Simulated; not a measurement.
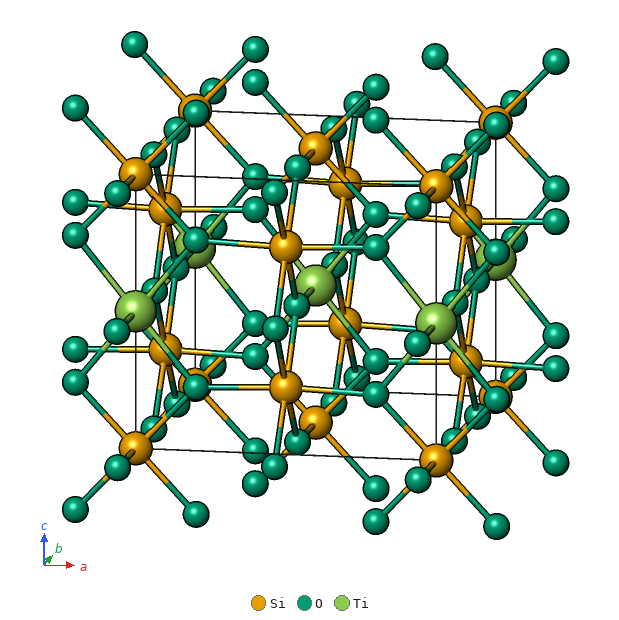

A ball-and-stick rendering, viewed slightly off an axis. The conventional unit cell is drawn as a box. A few atoms beyond the faces are included.

TiSi₃O₈, space group Cmmm (No. 65), a = 6.011 Å, b = 6.115 Å, c = 5.504 Å, α = 90.00°, β = 90.00°, γ = 90.00°. Starting structure: a structure type filled with these elements by a generator (whether the compound takes this form wasn't checked). Earlier steps of the study, as a rule a relaxation of our own, may have changed the cell and positions, so they can lie some per cent off the listed ones. The program was used for an electronic-structure calculation on it.

This one geometry was computed with an electronic-structure code (DFT, plane waves, PAW) at four levels of theory: PBE0, HSE06, r2SCAN and PBE. It was relaxed beforehand with r2SCAN.

Q: Which level gives the highest pressure at this volume, and what does that say about its equilibrium volume?

A: Highest: PBE (8.3 GPa), which points to the largest equilibrium volume. Lowest, with the smallest volume: PBE0 (-2.3 GPa) and HSE06 (-2.2 GPa). Levels within 0.5 GPa of each other can't be told apart.

Q: How does the band gap change with the level of theory?

A: PBE: a gap of 1.79 eV, direct; r2SCAN: a gap of 2.23 eV, direct; HSE06: a gap of 3.61 eV, direct; PBE0: a gap of 4.39 eV, direct.

Q: Collect the results in a table.

A:
| level | cutoff (eV) | k-mesh of the run's cell | gap (eV) | pressure (GPa) |
| --- | --- | --- | --- | --- |
| PBE0 | 420 | 4×4×4 | 4.39 | -2.3 |
| HSE06 | 420 | 4×4×4 | 3.61 | -2.2 |
| r2SCAN | 500 | 6×6×6 | 2.23 | 0.0 |
| PBE | 420 | 6×6×6 | 1.79 | 8.3 |

Gaps are taken on the k-mesh, the band path or extra points of each run.

Wall time of the runs with 12 atoms in the input: r2SCAN single point, 2.5 s; PBE band structure, 3.2 s; PBE0 single point, 39 s; HSE06 single point, 50 s. They ran on one NVIDIA H100 GPU, with 2 threads of AMD EPYC 7R13 (Zen 3). This isn't a like-for-like benchmark. The hosts were shared, so the times are rough. The program was a development build.
